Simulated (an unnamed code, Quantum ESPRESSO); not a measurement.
# Work function of Ir(100), 5 layers, one monolayer of Co on bridge sites, part 3 of 10

Wanted: work functions and the surface dipole of Ir(100), 5 layers, one monolayer of Co on bridge sites at several levels, with their cost.

Quantum ESPRESSO 7.5; plane-wave DFT, PBE, GBRV ultrasoft pseudopotentials; geometry and cross-check by the unnamed code with PAW datasets.

So far. Step 4 (Potential by pp.x): The vacuum is flat to 0.2 meV/Å, so its level is well defined. Inside the slab the curve depends on the local part of the pseudopotentials; only the vacuum level has a meaning of its own. Step 5 (Planar and running averages): Where the running mean is not flat inside, average.x's window, rounded to the grid, doesn't match the spacings there.

**6. Density by pp.x**

The density shows how far the electrons spill into the vacuum.

Input file rho.in:

```
&inputpp
  prefix = 'scf'
  outdir = './out'
  filplot = 'rho.dat'
  plot_num = 0
/
```

Run with:

```console
> OMP_NUM_THREADS=1 mpirun -n 4 pp.x -in rho.in > rho.out
```

The log of the run:

```text
[banner, memory and clock lines left out]
Program POST-PROC v.7.5 starts

          URL

     ./out/scf.save/

     IMPORTANT: XC functional enforced from input :
     Exchange-correlation= PBE
                           (   1   4   3   4   0   0   0)
     Any further DFT definition will be discarded
     Please, verify this is what you really want

     Check: negative core charge=   -0.000006

     negative rho (up, down):  1.550E+00 0.000E+00

     Adding external electric field

     Computed dipole along edir(3) :
        Dipole                0.0921 Ry au,          0.2341 Debye
        Dipole field          0.0009 Ry au,

        Potential amp.       -0.0844 Ry
        Total length         48.4012 bohr

     Calling punch_plot, plot_num =   0
     Writing data to file  rho.dat
     Message from routine chdens:
     namelist plot not found or invalid, exiting
```

Numbers from this step:

* electrons by integration: 92.00 e

The valence density, planar mean oscillates, so the rows of the table below give means over windows of 2.5 Å about each position, cut where the curve ends. Its maxima inside the range that stand out by 2 % of the span (Å: e/Å³): 8.0: 1.48, 8.6: 1.52, 10.0: 1.52, 10.4: 1.52, 11.9: 1.53, 12.3: 1.51, 13.9: 1.52, 14.3: 1.52, 15.8: 1.53, 16.2: 1.49, 18.0: 3.05. Its minima: 8.3: 1.36, 9.2: 0.502, 10.2: 1.37, 11.2: 0.503, 12.1: 1.37, 13.1: 0.454, 14.1: 1.37, 15.1: 0.499, 16.0: 1.37, 17.1: 0.343.

Mean over planes. The valence density, planar mean by z; means over each step:

```
z (Å)  valence density, planar mean (e/Å³)
  2.5                                    0
  5.0                              0.00166
  7.5                                0.661
 10.0                                0.979
 12.5                                0.992
 15.0                                 1.15
 17.5                                 1.18
 20.0                               0.0304
 22.5                               7.0e-5
```

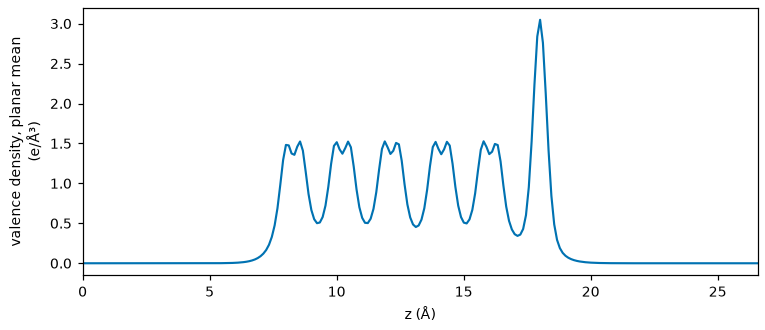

Valence density, planar mean against z.

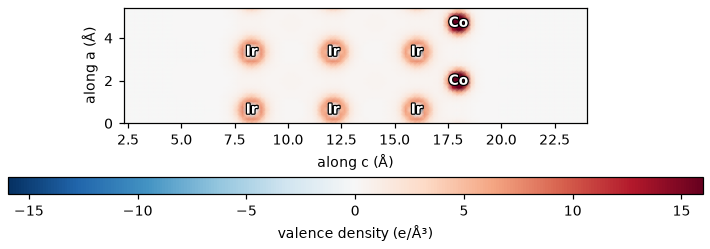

Valence density in the ca plane at fractional y = 0.000, with atoms of Ir and Co within 0.2 Å of it. It is the smooth field of the valence electrons, not physical close to the nuclei. The map starts off the cell's origin, so that atoms lie inside it. The far vacuum is left out of the map.

The density integrates to 92.000 electrons, as the 92 of the input ask.

**7. Projected density of states**

Projections on atomic orbitals tell which layers and orbitals hold the states near the zero of energy.

Input file pdos.in:

```
&projwfc
  prefix = 'scf'
  outdir = './out'
  filpdos = 'pdos'
  Emin = -0.923
  Emax = 11.077
  DeltaE = 0.1
  ngauss = 0
  degauss = 0.01
/
```

Run with:

```console
> OMP_NUM_THREADS=1 mpirun -n 4 projwfc.x -in pdos.in > pdos.out
```

The log of the run:

```text
[banner, memory and clock lines left out]
Program PROJWFC v.7.5 starts

          URL

     ./out/scf.save/

     IMPORTANT: XC functional enforced from input :
     Exchange-correlation= PBE
                           (   1   4   3   4   0   0   0)
     Any further DFT definition will be discarded
     Please, verify this is what you really want

     Check: negative core charge=   -0.000006

     negative rho (up, down):  1.550E+00 0.000E+00

     Adding external electric field

     Computed dipole along edir(3) :
        Dipole                0.0921 Ry au,          0.2341 Debye
        Dipole field          0.0009 Ry au,

        Potential amp.       -0.0844 Ry
        Total length         48.4012 bohr

     Gaussian broadening (read from input): ngauss,degauss=   0    0.010000

     Calling projwave ....
     one sub-group per band group will be used

     linear algebra parallelized on   4 procs

  Problem Sizes
  natomwfc =           73
  nx       =           37
  nbnd     =           55
  nkstot   =           52
  npwx     =         1446
  nkb      =          123

     Atomic states used for projection
     (read from pseudopotential files):

     state #   1: atom   1 (Ir ), wfc  1 (l=1 m= 1)
     state #   2: atom   1 (Ir ), wfc  1 (l=1 m= 2)
     state #   3: atom   1 (Ir ), wfc  1 (l=1 m= 3)
     state #   4: atom   1 (Ir ), wfc  2 (l=2 m= 1)
     state #   5: atom   1 (Ir ), wfc  2 (l=2 m= 2)
     state #   6: atom   1 (Ir ), wfc  2 (l=2 m= 3)
     state #   7: atom   1 (Ir ), wfc  2 (l=2 m= 4)
     state #   8: atom   1 (Ir ), wfc  2 (l=2 m= 5)
     state #   9: atom   1 (Ir ), wfc  3 (l=0 m= 1)
     state #  10: atom   1 (Ir ), wfc  4 (l=1 m= 1)
     state #  11: atom   1 (Ir ), wfc  4 (l=1 m= 2)
     state #  12: atom   1 (Ir ), wfc  4 (l=1 m= 3)
     state #  13: atom   2 (Ir ), wfc  1 (l=1 m= 1)
     state #  14: atom   2 (Ir ), wfc  1 (l=1 m= 2)
     state #  15: atom   2 (Ir ), wfc  1 (l=1 m= 3)
     state #  16: atom   2 (Ir ), wfc  2 (l=2 m= 1)
     state #  17: atom   2 (Ir ), wfc  2 (l=2 m= 2)
     state #  18: atom   2 (Ir ), wfc  2 (l=2 m= 3)
     state #  19: atom   2 (Ir ), wfc  2 (l=2 m= 4)
     state #  20: atom   2 (Ir ), wfc  2 (l=2 m= 5)
     state #  21: atom   2 (Ir ), wfc  3 (l=0 m= 1)
     state #  22: atom   2 (Ir ), wfc  4 (l=1 m= 1)
     state #  23: atom   2 (Ir ), wfc  4 (l=1 m= 2)
     state #  24: atom   2 (Ir ), wfc  4 (l=1 m= 3)
     state #  25: atom   3 (Ir ), wfc  1 (l=1 m= 1)
     state #  26: atom   3 (Ir ), wfc  1 (l=1 m= 2)
     state #  27: atom   3 (Ir ), wfc  1 (l=1 m= 3)
     state #  28: atom   3 (Ir ), wfc  2 (l=2 m= 1)
     state #  29: atom   3 (Ir ), wfc  2 (l=2 m= 2)
     state #  30: atom   3 (Ir ), wfc  2 (l=2 m= 3)
     state #  31: atom   3 (Ir ), wfc  2 (l=2 m= 4)
     state #  32: atom   3 (Ir ), wfc  2 (l=2 m= 5)
     state #  33: atom   3 (Ir ), wfc  3 (l=0 m= 1)
     state #  34: atom   3 (Ir ), wfc  4 (l=1 m= 1)
     state #  35: atom   3 (Ir ), wfc  4 (l=1 m= 2)
     state #  36: atom   3 (Ir ), wfc  4 (l=1 m= 3)
     state #  37: atom   4 (Ir ), wfc  1 (l=1 m= 1)
     state #  38: atom   4 (Ir ), wfc  1 (l=1 m= 2)
     state #  39: atom   4 (Ir ), wfc  1 (l=1 m= 3)
     state #  40: atom   4 (Ir ), wfc  2 (l=2 m= 1)
     state #  41: atom   4 (Ir ), wfc  2 (l=2 m= 2)
     state #  42: atom   4 (Ir ), wfc  2 (l=2 m= 3)
     state #  43: atom   4 (Ir ), wfc  2 (l=2 m= 4)
     state #  44: atom   4 (Ir ), wfc  2 (l=2 m= 5)
     state #  45: atom   4 (Ir ), wfc  3 (l=0 m= 1)
     state #  46: atom   4 (Ir ), wfc  4 (l=1 m= 1)
     state #  47: atom   4 (Ir ), wfc  4 (l=1 m= 2)
     state #  48: atom   4 (Ir ), wfc  4 (l=1 m= 3)
     state #  49: atom   5 (Ir ), wfc  1 (l=1 m= 1)
     state #  50: atom   5 (Ir ), wfc  1 (l=1 m= 2)
     state #  51: atom   5 (Ir ), wfc  1 (l=1 m= 3)
     state #  52: atom   5 (Ir ), wfc  2 (l=2 m= 1)
     state #  53: atom   5 (Ir ), wfc  2 (l=2 m= 2)
     state #  54: atom   5 (Ir ), wfc  2 (l=2 m= 3)
     state #  55: atom   5 (Ir ), wfc  2 (l=2 m= 4)
     state #  56: atom   5 (Ir ), wfc  2 (l=2 m= 5)
     state #  57: atom   5 (Ir ), wfc  3 (l=0 m= 1)
     state #  58: atom   5 (Ir ), wfc  4 (l=1 m= 1)
     state #  59: atom   5 (Ir ), wfc  4 (l=1 m= 2)
     state #  60: atom   5 (Ir ), wfc  4 (l=1 m= 3)
     state #  61: atom   6 (Co ), wfc  1 (l=0 m= 1)
     state #  62: atom   6 (Co ), wfc  2 (l=1 m= 1)
     state #  63: atom   6 (Co ), wfc  2 (l=1 m= 2)
     state #  64: atom   6 (Co ), wfc  2 (l=1 m= 3)
     state #  65: atom   6 (Co ), wfc  3 (l=2 m= 1)
     state #  66: atom   6 (Co ), wfc  3 (l=2 m= 2)
     state #  67: atom   6 (Co ), wfc  3 (l=2 m= 3)
     state #  68: atom   6 (Co ), wfc  3 (l=2 m= 4)
     state #  69: atom   6 (Co ), wfc  3 (l=2 m= 5)
     state #  70: atom   6 (Co ), wfc  4 (l=0 m= 1)
     state #  71: atom   6 (Co ), wfc  5 (l=1 m= 1)
     state #  72: atom   6 (Co ), wfc  5 (l=1 m= 2)
     state #  73: atom   6 (Co ), wfc  5 (l=1 m= 3)

[... projections of each state ...]
Lowdin Charges:

     Atom #   1: total charge =  14.9786, s =  0.4221,
     Atom #   1: total charge =  14.9786, p =  6.8351, pz=  2.1997, px=  2.3179, py=  2.3175,
     Atom #   1: total charge =  14.9786, d =  7.7214, dz2=  1.6480, dxz=  1.5390, dyz=  1.5264, dx2-y2=  1.4885, dxy=  1.5196,
     Atom #   2: total charge =  14.9894, s =  0.3288,
     Atom #   2: total charge =  14.9894, p =  7.0384, pz=  2.3690, px=  2.3348, py=  2.3345,
     Atom #   2: total charge =  14.9894, d =  7.6223, dz2=  1.6416, dxz=  1.4352, dyz=  1.4372, dx2-y2=  1.4961, dxy=  1.6123,
     Atom #   3: total charge =  14.9936, s =  0.3262,
     Atom #   3: total charge =  14.9936, p =  7.0124, pz=  2.3405, px=  2.3367, py=  2.3352,
     Atom #   3: total charge =  14.9936, d =  7.6550, dz2=  1.6256, dxz=  1.4706, dyz=  1.4658, dx2-y2=  1.4495, dxy=  1.6435,
     Atom #   4: total charge =  15.0054, s =  0.3281,
     Atom #   4: total charge =  15.0054, p =  7.0268, pz=  2.3487, px=  2.3353, py=  2.3428,
     Atom #   4: total charge =  15.0054, d =  7.6505, dz2=  1.6162, dxz=  1.4686, dyz=  1.4722, dx2-y2=  1.4612, dxy=  1.6323,
     Atom #   5: total charge =  15.0722, s =  0.3880,
     Atom #   5: total charge =  15.0722, p =  7.0584, pz=  2.3706, px=  2.3485, py=  2.3393,
     Atom #   5: total charge =  15.0722, d =  7.6258, dz2=  1.5781, dxz=  1.4410, dyz=  1.4799, dx2-y2=  1.4961, dxy=  1.6308,
     Atom #   6: total charge =  16.8653, s =  2.3997,
     Atom #   6: total charge =  16.8653, p =  6.7727, pz=  2.1985, px=  2.3096, py=  2.2647,
     Atom #   6: total charge =  16.8653, d =  7.6929, dz2=  1.4586, dxz=  1.5009, dyz=  1.6412, dx2-y2=  1.4780, dxy=  1.6143,
     Spilling Parameter:   0.0010
```

Read from the output:

* spilling of the projection: 0.001

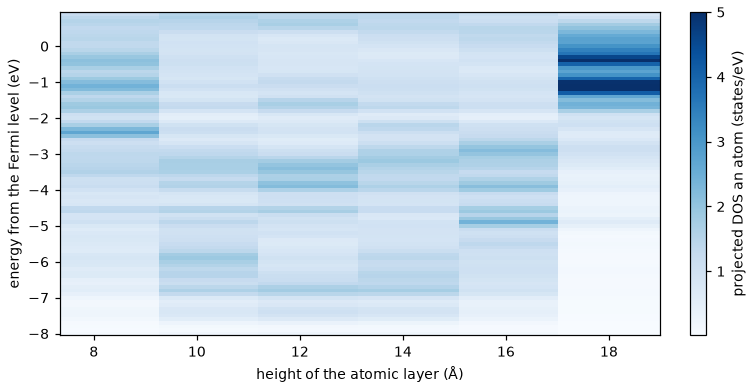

Projected DOS an atom over height of the atomic layer and energy from the Fermi level. Columns are the atomic layers from the bottom up.

The atomic orbitals miss 0.1 % of the occupied states; for empty states the projections can miss much more.

**8. SCF with pw.x, with startingpot = atomic**

A first try, with the settings that serve most slabs.

Input file esm.try.in:

```
&control
  prefix = 'esm'
  outdir = './out'
  pseudo_dir = './pseudo'
  calculation = 'scf'
  tprnfor = .true.
/
&system
  ibrav = 0
  nat = 6
  ntyp = 2
  ecutwfc = 40
  ecutrho = 200
  occupations = 'smearing'
  smearing = 'mv'
  degauss = 0.02
  assume_isolated = 'esm'
  esm_bc = 'bc1'
/
&electrons
  conv_thr = 1e-07
  mixing_beta = 0.4
  electron_maxstep = 120
  mixing_mode = 'local-TF'
/
ATOMIC_SPECIES
  Ir  192.2170  ir_pbe_v1.2.uspp.F.UPF
  Co  58.9332  co_pbe_v1.2.uspp.F.UPF
CELL_PARAMETERS angstrom
  2.71529003980000 0.00000000000000 0.00000000000000
  0.00000000000000 2.71529003980000 0.00000000000000
  0.00000000000000 0.00000000000000 26.68000000000000
ATOMIC_POSITIONS crystal
  Ir  0.000000000000 0.000000000000 -0.181805035141
  Ir  0.500000000000 0.500000000000 -0.109841017141
  Ir  0.000000000000 0.000000000000 -0.037876999141
  Ir  0.500000000000 0.500000000000 0.036416219551
  Ir  0.000000000000 0.000000000000 0.108221843622
  Co  0.500000000000 0.000000000000 0.181805035141
K_POINTS automatic
  10 10 1 0 0 0
```

Run with:

```console
> OMP_NUM_THREADS=1 mpirun -n 4 pw.x -nk 4 -in esm.try.in > esm.try.out
```

The log of the run:

```text
[banner, memory and clock lines left out]
Program PWSCF v.7.5 starts

          URL

     Message from routine setup:
     using ibrav=0 with symmetry is DISCOURAGED, use correct ibrav instead

     G-vector sticks info

     bravais-lattice index     =            0
     lattice parameter (alat)  =       5.1312  a.u.
     unit-cell volume          =    1327.4399 (a.u.)^3
     number of atoms/cell      =            6
     number of atomic types    =            2
     number of electrons       =        92.00
     number of Kohn-Sham states=           55
     kinetic-energy cutoff     =      40.0000  Ry
     charge density cutoff     =     200.0000  Ry
     scf convergence threshold =      1.0E-07
     mixing beta               =       0.4000
     number of iterations used =            8  local-TF  mixing
     Exchange-correlation= SLA  PW   PBE  PBE
                           (   1   4   3   4   0   0   0)

     Effective Screening Medium Method
     Boundary Conditions: Vacuum-Slab-Vacuum
     total charge in unit cell        =   0.0000
     grid points for fit at edges     =        4

     celldm(1)=   5.131155  celldm(2)=   0.000000  celldm(3)=   0.000000
     celldm(4)=   0.000000  celldm(5)=   0.000000  celldm(6)=   0.000000

     crystal axes: (cart. coord. in units of alat)
               a(1) = (   1.000000   0.000000   0.000000 )
               a(2) = (   0.000000   1.000000   0.000000 )
               a(3) = (   0.000000   0.000000   9.825838 )

     reciprocal axes: (cart. coord. in units 2 pi/alat)
               b(1) = (  1.000000  0.000000  0.000000 )
               b(2) = (  0.000000  1.000000  0.000000 )
               b(3) = (  0.000000  0.000000  0.101772 )

     PseudoPot. # 1 for Ir read from file:
     ./pseudo/ir_pbe_v1.2.uspp.F.UPF
     Pseudo is Ultrasoft + core correction, Zval = 15.0
     Generated by new atomic code, or converted to UPF format
     Using radial grid of  983 points,  7 beta functions with:
                l(1) =   0
                l(2) =   0
                l(3) =   1
                l(4) =   1
                l(5) =   1
                l(6) =   2
                l(7) =   2
     Q(r) pseudized with  8 coefficients,  rinner =    1.400   1.400   1.400
                                                       1.400   1.400

     PseudoPot. # 2 for Co read from file:
     ./pseudo/co_pbe_v1.2.uspp.F.UPF
     Pseudo is Ultrasoft + core correction, Zval = 17.0
     Generated by new atomic code, or converted to UPF format
     Using radial grid of  863 points,  6 beta functions with:
                l(1) =   0
                l(2) =   0
                l(3) =   1
                l(4) =   1
                l(5) =   2
                l(6) =   2
     Q(r) pseudized with  8 coefficients,  rinner =    1.200   1.200   1.200
                                                       1.200   1.200

[...]
c_bands:  3 eigenvalues not converged
     c_bands:  1 eigenvalues not converged
     c_bands:  5 eigenvalues not converged
     ethr =  1.00E-02,  avg # of iterations = 83.6

     negative rho (up, down):  5.166E+01 0.000E+00

     total energy              =     386.49857330 Ry
     estimated scf accuracy    <   15183.32161707 Ry

     iteration # 24     ecut=    40.00 Ry     beta= 0.40
     Davidson diagonalization with overlap
     c_bands:  3 eigenvalues not converged
     c_bands:  3 eigenvalues not converged
     c_bands:  3 eigenvalues not converged
     c_bands:  3 eigenvalues not converged
     c_bands:  2 eigenvalues not converged
     c_bands:  3 eigenvalues not converged
     c_bands:  3 eigenvalues not converged
     ethr =  1.00E-02,  avg # of iterations = 80.6

     negative rho (up, down):  6.657E+01 0.000E+00

     total energy              =  -11035.65676506 Ry
     estimated scf accuracy    <   35699.53061389 Ry

     iteration # 25     ecut=    40.00 Ry     beta= 0.40
     Davidson diagonalization with overlap
     c_bands:  5 eigenvalues not converged
     c_bands:  1 eigenvalues not converged
     c_bands:  1 eigenvalues not converged
     c_bands:  1 eigenvalues not converged
     c_bands:  2 eigenvalues not converged
     c_bands:  2 eigenvalues not converged
     c_bands:  1 eigenvalues not converged
     c_bands:  1 eigenvalues not converged
     ethr =  1.00E-02,  avg # of iterations = 18.8

     negative rho (up, down):  8.567E+01 0.000E+00

     total energy              =   -9454.50343313 Ry
     estimated scf accuracy    <   33041.24585477 Ry

     iteration # 26     ecut=    40.00 Ry     beta= 0.40
     Davidson diagonalization with overlap
     c_bands:  3 eigenvalues not converged
     ethr =  1.00E-02,  avg # of iterations = 30.4

     negative rho (up, down):  8.632E+01 0.000E+00

     total energy              =  -11656.73122725 Ry
     estimated scf accuracy    <   23422.47475787 Ry

     iteration # 27     ecut=    40.00 Ry     beta= 0.40
     Davidson diagonalization with overlap
     c_bands:  4 eigenvalues not converged
     c_bands:  1 eigenvalues not converged
     c_bands:  2 eigenvalues not converged
     c_bands:  1 eigenvalues not converged
     c_bands:  3 eigenvalues not converged
     c_bands:  3 eigenvalues not converged
     c_bands:  4 eigenvalues not converged
     ethr =  1.00E-02,  avg # of iterations = 18.1

     negative rho (up, down):  1.053E+02 0.000E+00

     total energy              =  -26080.35884172 Ry
     estimated scf accuracy    <   28265.49411697 Ry

     iteration # 28     ecut=    40.00 Ry     beta= 0.40
     Davidson diagonalization with overlap
     c_bands:  4 eigenvalues not converged
     c_bands:  4 eigenvalues not converged
     c_bands:  5 eigenvalues not converged
     c_bands:  5 eigenvalues not converged
     c_bands:  2 eigenvalues not converged
     c_bands:  4 eigenvalues not converged
     c_bands:  5 eigenvalues not converged
     ethr =  1.00E-02,  avg # of iterations = 23.8

     negative rho (up, down):  5.094E+01 0.000E+00

     total energy              =   19196.72623994 Ry
     estimated scf accuracy    <   37105.95221596 Ry

     iteration # 29     ecut=    40.00 Ry     beta= 0.40
     Davidson diagonalization with overlap
     c_bands:  4 eigenvalues not converged
[MPI's abort notice left out]

"abort". This may have caused other processes in the application to be
terminated by signals sent by prterun (as reported here).
```

This try failed: “exit 1”.

The message is a late symptom: the SCF loop had diverged, with an estimated accuracy of 3.71e+04 Ry in its last cycle.

(Part 3 of 10 ends here.)

[Logs are printed without paths, hosts, clocks, repeated set-up lines and the standing remarks that a program may print on its own settings, such as how far it seeks lower states.]

[Hosts, paths, dates, database ids (printed as entryN), source tags and the programs' standing remarks are cut or masked in the printed files.]

[Maps of the electrostatic potential energy from the unnamed code leave out the sawtooth potential of an applied field or a dipole correction, so their vacuum need not be flat; planar profiles and work functions include it.]
